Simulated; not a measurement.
# Current across vacuum gaps: Li(110) / 3.5 Å vacuum / Li(110) and others

The current across several gaps between the same faces, first Li(110) / 3.5 Å vacuum / Li(110).

Main program and level: unnamed code; plane-wave DFT, LDA, PAW files; density and current solved under bias between two reservoirs (Landauer), atoms on ideal sites.

**1. The structure**

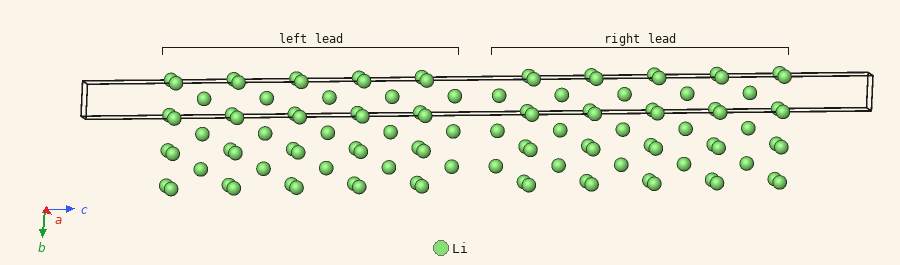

Start, viewed from the side, with the c axis across the page; lithium green. 1×3×1 cells are drawn. Some periodic images of atoms are drawn too.

The cell holds 20 atoms: 20 Li. Its edges and angles: a = 3.040 Å, b = 3.040 Å, c = 62.175 Å, α = 90.0°, β = 90.0°, γ = 109.5°. It derives from Li. Regions: left lead, 10 atoms (10 Li); right lead, 10 atoms (10 Li). Vacuum lies along c.

**2. Gap of 3.5 Å**

The density is solved on a 7×7 mesh with one point along the slab's normal, since vacuum closes the cell; the transmission takes a finer 14×14 mesh, because tunnelling weighs small parts of the zone. The current is taken at 300 K, and the energy step of 0.036 eV resolves that Fermi function; the density is filled with the wider smearing of 0.1 eV, which the coarser mesh needs. The outer part of each lead acts as a reservoir.

The input, input.yaml:

```yaml
crystal:
  lattice:
    - [1.755, -2.481944802, 0.0]
    - [1.755, 2.481944802, 0.0]
    - [0.0, 0.0, 62.1750064354]
  atoms:
    - { symbol: Li, position: [0.0, 0.0, 0.1125854327] }
    - { symbol: Li, position: [0.5, 0.5, 0.1525041226] }
    - { symbol: Li, position: [0.0, 0.0, 0.1924228125] }
    - { symbol: Li, position: [0.5, 0.5, 0.2323415024] }
    - { symbol: Li, position: [0.0, 0.0, 0.2722601923] }
    - { symbol: Li, position: [0.5, 0.5, 0.3121788822] }
    - { symbol: Li, position: [0.0, 0.0, 0.3520975721] }
    - { symbol: Li, position: [0.5, 0.5, 0.392016262] }
    - { symbol: Li, position: [0.0, 0.0, 0.4319349519] }
    - { symbol: Li, position: [0.5, 0.5, 0.4718536418] }
    - { symbol: Li, position: [0.5, 0.5, 0.5281463582] }
    - { symbol: Li, position: [0.0, 0.0, 0.5680650481] }
    - { symbol: Li, position: [0.5, 0.5, 0.607983738] }
    - { symbol: Li, position: [0.0, 0.0, 0.6479024279] }
    - { symbol: Li, position: [0.5, 0.5, 0.6878211178] }
    - { symbol: Li, position: [0.0, 0.0, 0.7277398077] }
    - { symbol: Li, position: [0.5, 0.5, 0.7676584976] }
    - { symbol: Li, position: [0.0, 0.0, 0.8075771875] }
    - { symbol: Li, position: [0.5, 0.5, 0.8474958774] }
    - { symbol: Li, position: [0.0, 0.0, 0.8874145673] }
kpoints:
  mp_grid: { grid: [7, 7, 1] }
hamiltonian:
  xc: lda
scf:
  occupations: { method: fermi_dirac, width: 0.1 }
  max_iter: 80
output:
  current_voltage:
    leads: [[4, 6], [14, 16]]
    bias: [0.25, 0.5, 1.0]
    kmesh: [14, 14]
    de: 0.036
    electrode_ends: [9, 10]
  write_potential: true
  write_density: true
  volumetric_format: npy
  elf: true
```

Run with:

```sh
$ dft run input.yaml --threads 8 --pin off --max-ram 14336MiB --backend cpu --events-out ev --progress --plain --runs-dir out
```

The log of the run:

```text
Engine: dft, x86_64-unknown-linux-gnu
Pseudopotentials: kind: paw
Pseudopotential: Li, paw, valence charge 3, recommended cutoff 420 eV (normal), Li.paw
Functional definition: SPW92
  exchange = slater_x
  correlation = pw_c
Crystal: 20 atoms, lattice volume = 541.645 Å³
Basis set: ecut = 420 eV, 10479 PW (Γ)
Bands: 50, of which v1, the nominal top of the filled ones, is band 30 counted from 1 (29 counted from 0)
Symmetry: 8 space group operations
Space group: Cmmm (ITA 65), of the structure as read, at distance tolerance 8.2e-5 Å
k-points: 16 of 49
Non-local potential: Li, projectors of the file, l = 0: 3, l = 1: 2, l = 2: 1
PAW form: soft (Blöchl's): semilocal exchange-correlation on the pseudo side does not see the compensation charge
PAW one-centre angular grid: Li, 110 points (default); XC on 64 Gauss nodes
Initial density: superposition of atomic densities (neutral atoms: chi_scale 0, normalization atom), corrected by the library's trained network
Initial wavefunctions: pseudopotential atomic-orbital guess
Functional: x = slater, c = lda
SCF iter   1: F=—  HF=-4032.050285 eV  |F-HF|=—  |Δ(HF+E_count)|=         —  Δρ=3.95e-3  dr2=2.60e0  ethr=1.77e-3  ⟨swp⟩=12.8  Hψ=5098  notcnv=0  defer=14
preconditioner: auto → LDOS  [metal: Δε(μ)=0.030 eV  Ē_g=3.706 eV  σ=0.100 eV  W_gap=0.07  n_scr=36 (ndim 8)  ℏωp=7.1 eV  f_vac=0.158  D(μ)=9.87/eV (n_scr^D=34)  β→1.0]
SCF iter   2: F=—  HF=-4031.957513 eV  |F-HF|=—  |Δ(HF+E_count)|=   9.28e-2  Δρ=9.08e-4  dr2=5.45e-3  ethr=1.77e-3  ⟨swp⟩=2.2  Hψ=1083  notcnv=0  defer=28
SCF iter   3: F=—  HF=-4031.951877 eV  |F-HF|=—  |Δ(HF+E_count)|=   5.64e-3  Δρ=1.27e-4  dr2=1.29e-4  ethr=9.09e-6  ⟨swp⟩=2.1  Hψ=1313  notcnv=0  defer=31
SCF iter   4: F=—  HF=-4031.951840 eV  |F-HF|=—  |Δ(HF+E_count)|=   3.66e-5  Δρ=2.51e-5  dr2=8.83e-6  ethr=2.14e-7  ⟨swp⟩=2.0  Hψ=1128  notcnv=0  defer=31
SCF iter   5: F=—  HF=-4031.951855 eV  |F-HF|=—  |Δ(HF+E_count)|=   1.44e-5  Δρ=3.50e-6  dr2=1.72e-7  ethr=1.47e-8  ⟨swp⟩=1.8  Hψ=846  notcnv=0  defer=31
SCF iter   6: F=-4031.951855 eV  HF=-4031.951855 eV  |F-HF|=6.38e-10  |Δ(HF+E_count)|=   4.39e-8  Δρ=6.59e-7  dr2=7.01e-9  ethr=1.67e-10  ⟨swp⟩=16.0  Hψ=2991  notcnv=0
SCF 1 converged in 6 iterations: F = -4031.951855 eV  dr2 = 7.01e-9
  greatest PAW one-centre occupation: 1.000 electrons in one spin orbital (limit 2), on the Li atom at site 13 (counted from 0), in its partial waves of l = 0
bias +0 V, iteration  1: dr2 3.26e-3 eV, mean Fermi level -0.0360 eV
bias +0 V, iteration  2: dr2 6.46e-6 eV, mean Fermi level -0.0343 eV
bias +0 V, iteration  3: dr2 1.26e-6 eV, mean Fermi level -0.0339 eV
bias +0 V, iteration  4: dr2 1.47e-7 eV, mean Fermi level -0.0337 eV
bias +0 V, iteration  5: dr2 1.13e-8 eV, mean Fermi level -0.0336 eV
bias +0.25 V, iteration  1: dr2 1.05e1 eV, mean Fermi level -0.0375 eV
bias +0.25 V, iteration  2: dr2 1.32e-2 eV, mean Fermi level -0.0357 eV
bias +0.25 V, iteration  3: dr2 8.11e-4 eV, mean Fermi level -0.0340 eV
bias +0.25 V, iteration  4: dr2 9.06e-6 eV, mean Fermi level -0.0339 eV
bias +0.25 V, iteration  5: dr2 2.34e-7 eV, mean Fermi level -0.0338 eV
bias +0.25 V, iteration  6: dr2 2.51e-8 eV, mean Fermi level -0.0338 eV
bias +0.5 V, iteration  1: dr2 2.27e-3 eV, mean Fermi level -0.0354 eV
bias +0.5 V, iteration  2: dr2 1.02e-4 eV, mean Fermi level -0.0357 eV
bias +0.5 V, iteration  3: dr2 1.18e-6 eV, mean Fermi level -0.0357 eV
bias +0.5 V, iteration  4: dr2 4.76e-8 eV, mean Fermi level -0.0357 eV
bias +1 V, iteration  1: dr2 8.74e-2 eV, mean Fermi level -0.0432 eV
bias +1 V, iteration  2: dr2 3.99e-3 eV, mean Fermi level -0.0438 eV
bias +1 V, iteration  3: dr2 3.40e-4 eV, mean Fermi level -0.0440 eV
bias +1 V, iteration  4: dr2 4.18e-5 eV, mean Fermi level -0.0438 eV
bias +1 V, iteration  5: dr2 2.07e-5 eV, mean Fermi level -0.0438 eV
bias +1 V, iteration  6: dr2 3.53e-6 eV, mean Fermi level -0.0438 eV
bias +1 V, iteration  7: dr2 2.37e-8 eV, mean Fermi level -0.0438 eV
transmission: 190 of 1824 steps passed
transmission: 366 of 1824 steps passed
[...]
transmission: 1824 of 1824 steps passed
SCF converged after 6 iterations
Free energy (F): -4031.951855 eV
Harris-Foulkes:  -4031.951855 eV  (|F-HF|=6.38e-10)
Internal energy: -4031.629228 eV  (E = F + TS)
E sigma→0 (E₀):  -4031.790542 eV
Entropy (-TS):   -0.322627 eV (-16.131 meV/atom)
Fermi energy:    -0.033827 eV
--- Per-component energies (eV) ---
  E_band       = -1859.960371
  E_kinetic    = 417.473276
  E_local      = -15007.636114  (includes V_loc(G=0)·N_el)
  E_nonlocal   = -662.471417
  E_hartree    = 6935.336732
  E_xc         = -193.215699
  E_vxc        = -251.765631  (∫ρ·V_xc dr)
  E_paw        = -369.063538  (= ΣΔE_a)
  E_vpaw       = -226.235186  (= ΣTr[D̂ρ^β])
  E_aug_tail   = 0.000248  (compensation charges beyond the density's cutoff)
  E_ewald      = 4847.947284
  E_smearing   = -0.322627  (= −TS)
  E_closure    = -0.000000  (closes the sum)
  Σ components = -4031.951855   (vs F -4031.951855, Δ=0.00e0)
--- Band table (eV; the first three rows and the last of 16) ---
  k-point 0: bands = [... 26 lower, -2.9147, -2.8271, -2.5804, -2.4549, -2.1715, -2.0021, -1.6906, -1.4696, ... 16 higher]
  k-point 1: bands = [... 26 lower, -2.6332, -2.5471, -2.2973, -2.1735, -1.8855, -1.7181, -1.3994, -1.1804, ... 16 higher]
  k-point 2: bands = [... 26 lower, -1.7994, -1.7183, -1.4665, -1.3497, -1.0569, -0.8986, -0.5698, -0.3624, ... 16 higher]
  k-point 15: bands = [... 26 lower, 0.3544, 0.4351, 0.7444, 0.8580, 1.2216, 1.3708, 1.7835, 1.9721, ... 16 higher]
--- Current–voltage curve ---
  leads      : [4, 6] from 7.00 to 29.34 and [14, 16] from 32.84 to 55.18 Å, reservoirs outside 21.21 and 40.96
  electrodes : end at 29.34 and 32.84 Å
  density    : 90 bands, filled at a thermal energy of 1.000e-1 eV; current at 300 K
  bias (V)   current (A)   every other point   every other energy   edges, levels   drop (V)   electrons moved   misfit (meV)   iterations
        +0      0.0000e0            0.0000e0             0.0000e0        0.0000e0     +0.000            0.00e0            8.0   5
     +0.25     1.2258e-5           1.2072e-5            1.2258e-5       4.7082e-9     +0.098           2.11e-3           38.3   6
      +0.5     2.3999e-5           2.3917e-5            2.4001e-5       3.0180e-9     +0.200           4.17e-3           72.5   4
        +1     4.5097e-5           4.5950e-5            4.5103e-5       7.9509e-9     +0.418           7.10e-3          158.2   7
  At 0 V the conductance is 4.9665e-5 S, 5.7010e14 S/m².
```

Wall time 2.1 min (8 threads of Intel Xeon Platinum 8488C (Sapphire Rapids), shared host); peak memory 3 GiB.

This step gave:

```
free energy                               : -4031.9519 eV
energy at zero smearing                   : -4031.7905 eV
Fermi energy                              : -0.03383 eV
conductance at 0 V                        : 5.70e14 S/m²
conductance at 0 V per cell               : 0.6410 G₀
current at 0.25 V                         : 1.23e-5 A
voltage drop at 0.25 V                    : 0.09753 V
current at 0.5 V                          : 2.40e-5 A
voltage drop at 0.5 V                     : 0.1995 V
current at 1 V                            : 4.51e-5 A
voltage drop at 1 V                       : 0.4179 V
cell area                                 : 8.712 Å²
I/V at the lowest positive bias, per cell : 0.6328 G₀
```

Cell area 8.712 Å². Current through one cell, I against bias:

| bias (V) | current through one cell, I (μA) |
| --- | --- |
| 0.000 | 0 |
| 0.250 | 12.3 |
| 0.500 | 24.0 |
| 1.000 | 45.1 |

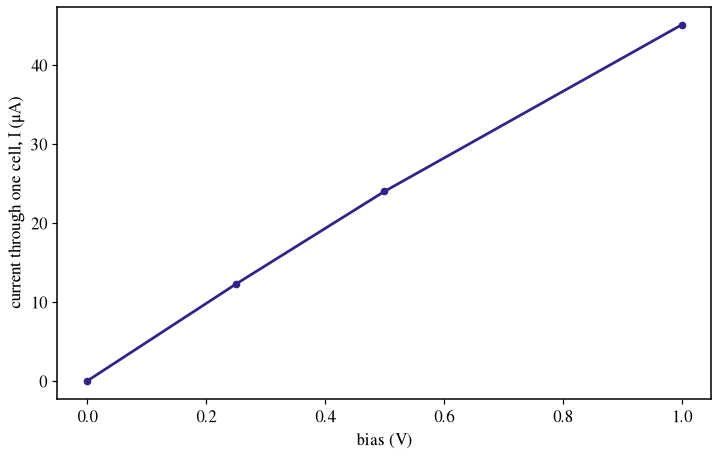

Current through one cell, I, plotted against bias.

Curves for up to five of the biases; the window between the two Fermi levels is ±V/2. The transmission per spin, zone mean by energy, zero at the mean Fermi level; read off at these points:

| energy (eV) | 0 V | 0.25 V | 0.5 V | 1 V |
| --- | --- | --- | --- | --- |
| -0.750 | - | - | - | 0.423 |
| -0.500 | - | - | 0.508 | 0.494 |
| -0.250 | 0.569 | 0.552 | 0.544 | 0.537 |
| 0.000 | 0.648 | 0.632 | 0.622 | 0.613 |
| 0.180 | 0.675 | 0.669 | 0.663 | 0.635 |
| 0.250 | 0.676 | 0.671 | 0.660 | 0.629 |
| 0.288 | 0.655 | 0.670 | 0.659 | 0.636 |
| 0.500 | - | - | 0.644 | 0.593 |
| 0.750 | - | - | - | 0.548 |

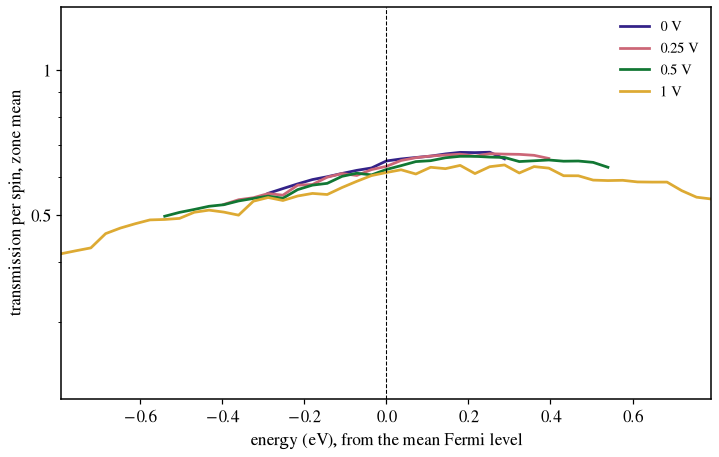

Transmission per spin, zone mean against energy.

The open channels of the leads at 0 V, zone mean by energy, zero at the Fermi level:

| energy (eV) | channels left | channels right |
| --- | --- | --- |
| -0.288 | 0.770 | 0.770 |
| -0.252 | 0.801 | 0.801 |
| -0.216 | 0.821 | 0.821 |
| -0.180 | 0.821 | 0.821 |
| -0.144 | 0.821 | 0.821 |
| -0.108 | 0.821 | 0.821 |
| -0.072 | 0.821 | 0.821 |
| -0.036 | 0.862 | 0.862 |
| 0.000 | 0.883 | 0.883 |
| 0.036 | 0.883 | 0.883 |
| 0.072 | 0.883 | 0.883 |
| 0.108 | 0.883 | 0.883 |
| 0.144 | 0.883 | 0.883 |
| 0.180 | 0.903 | 0.903 |
| 0.216 | 0.903 | 0.903 |
| 0.252 | 0.883 | 0.883 |
| 0.288 | 0.862 | 0.862 |

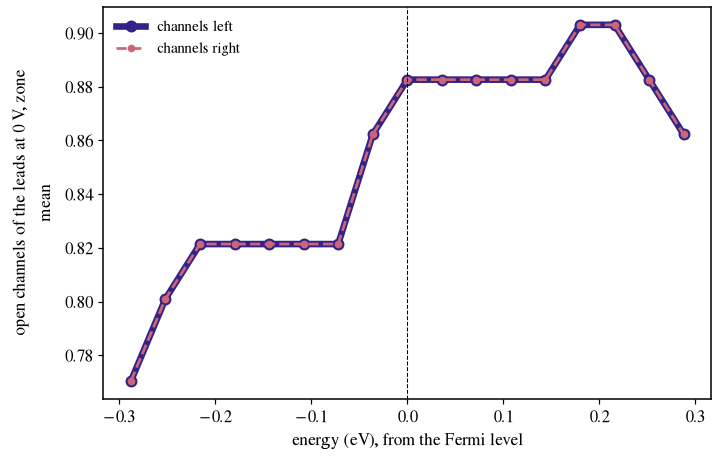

Open channels of the leads at 0 V, zone mean, plotted against energy.

Hartree potential energy less that at 0 V, planar mean against z:

| z (Å) | 0.25 V (eV) | 0.5 V (eV) | 1 V (eV) |
| --- | --- | --- | --- |
| 0.0 | 2.7e-4 | 0.00118 | 0.00226 |
| 2.5 | 0.0622 | 0.126 | 0.255 |
| 5.0 | 0.117 | 0.235 | 0.474 |
| 7.5 | 0.125 | 0.248 | 0.493 |
| 10.0 | 0.120 | 0.239 | 0.478 |
| 12.5 | 0.104 | 0.211 | 0.426 |
| 15.0 | 0.0798 | 0.162 | 0.336 |
| 17.5 | 0.0649 | 0.129 | 0.263 |
| 20.0 | 0.0519 | 0.106 | 0.222 |
| 22.5 | 0.0497 | 0.100 | 0.208 |
| 25.0 | 0.0568 | 0.112 | 0.221 |
| 27.5 | 0.0493 | 0.0995 | 0.195 |
| 30.0 | 0.0433 | 0.0883 | 0.165 |
| 32.5 | -0.0548 | -0.107 | -0.185 |
| 35.0 | -0.0522 | -0.0990 | -0.156 |
| 37.5 | -0.0628 | -0.130 | -0.258 |
| 40.0 | -0.0528 | -0.111 | -0.232 |
| 42.5 | -0.0542 | -0.108 | -0.220 |
| 45.0 | -0.0690 | -0.141 | -0.301 |
| 47.5 | -0.0858 | -0.176 | -0.373 |
| 50.0 | -0.109 | -0.220 | -0.451 |
| 52.5 | -0.121 | -0.242 | -0.491 |
| 55.0 | -0.125 | -0.250 | -0.506 |
| 57.5 | -0.111 | -0.224 | -0.452 |
| 60.0 | -0.0536 | -0.107 | -0.218 |

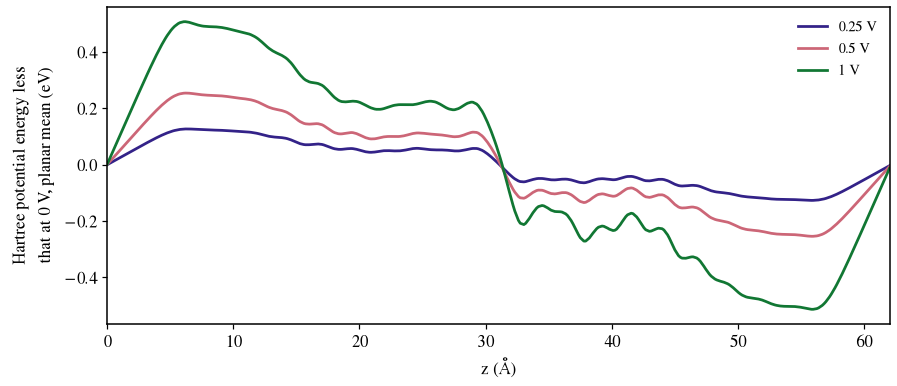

Hartree potential energy less that at 0 V, planar mean against z.

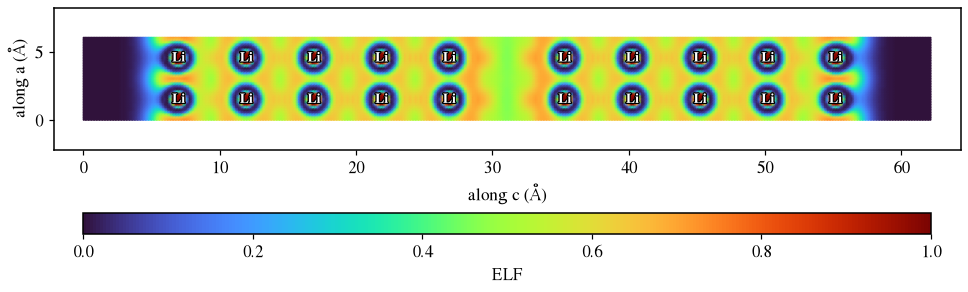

ELF in the ca plane at fractional y = 0.000, with atoms of Li within 0.2 Å of it. It is the smooth field of the valence electrons, not physical close to the nuclei. The map starts off the cell's origin, so that atoms lie inside it.

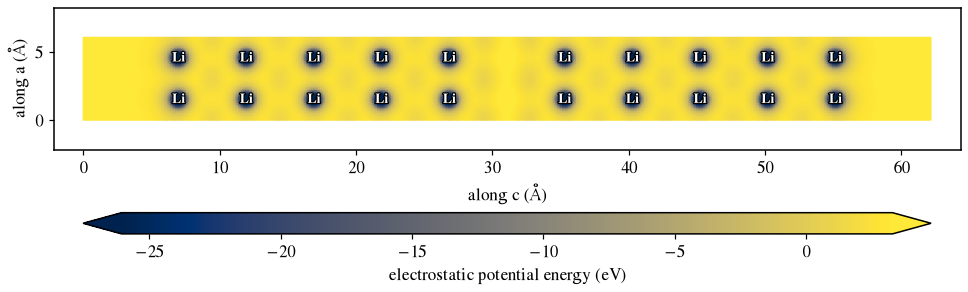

Electrostatic potential energy in the ca plane at fractional y = 0.000, with atoms of Li within 0.2 Å of it. With pseudopotentials it is smooth inside the atoms' cores, unlike the true potential. The map starts off the cell's origin, so that atoms lie inside it.

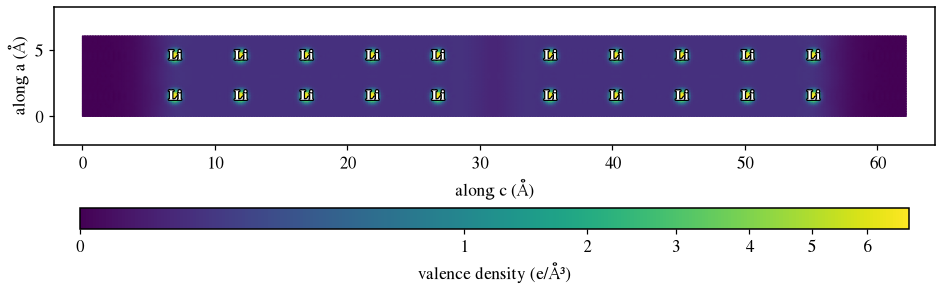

Valence density in the ca plane at fractional y = 0.000, with atoms of Li within 0.2 Å of it. It is the smooth field of the valence electrons, not physical close to the nuclei. The map starts off the cell's origin, so that atoms lie inside it. The colour scale is stretched toward low values.

I/V at 0.25 V is 0.6328 G0 per cell.

By hand: at 1 V the transmission averages 0.583 per spin between −V/2 and V/2, so I ≈ G0 T V = 7.748×10⁻⁵ S × 0.583 × 1 V = 4.5e-5 A, against 4.5e-5 A from the program's sum.

(Continued in part 2 of 2.)

[Logs are printed without paths, hosts, clocks, repeated set-up lines and the standing remarks that a program may print on its own settings, such as how far it seeks lower states.]

[Hosts, paths, dates, database ids (printed as entryN), source tags and the programs' standing remarks are cut or masked in the printed files.]
